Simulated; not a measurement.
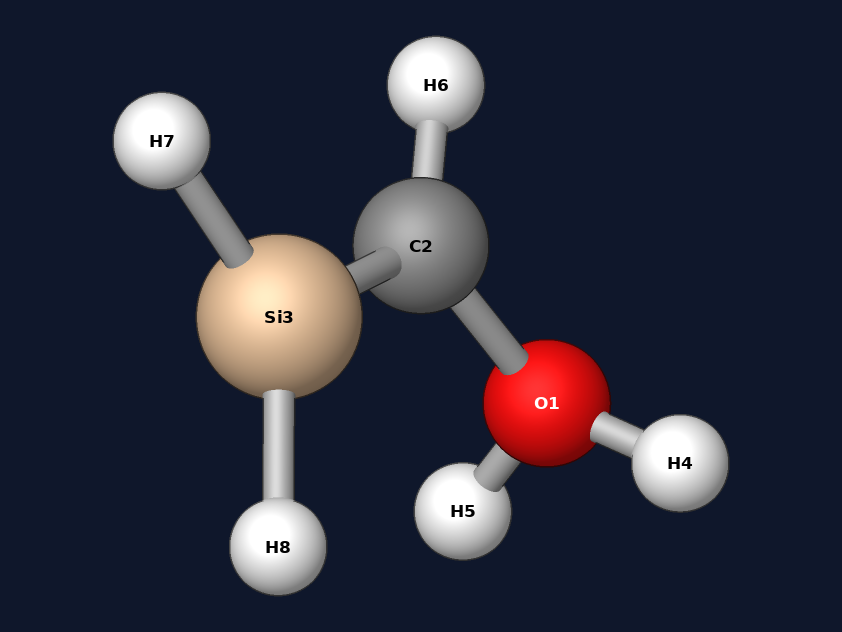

The questions are on Mulliken charges. The species has charge +1 and is a spin singlet. Computed geometry: PBE0-D4/def2-TZVP optimisation. No frequency run is at hand to confirm it as a minimum. Properties computed with RKS PBE0-D4/def2-TZVP.

Which atom carries the highest charge (most positive or least negative)?

H4, H5 (0.43 e).

And the lowest?

O1, C2 (−0.28 e).

List the Mulliken charges.

```
atom  value (e)
  O1      −0.28
  C2      −0.28
 Si3       0.28
  H4       0.43
  H5       0.43
  H6       0.22
  H7       0.11
  H8       0.09
```

Mulliken values depend strongly on the basis set and can even reverse the polarity of a bond.

The PBE0-D4/def2-TZVP run behind this (8 atoms in its input) took 52 s of wall time on 2 threads of Intel Xeon Platinum 8259CL. The host was shared with other jobs. The program was a development build.
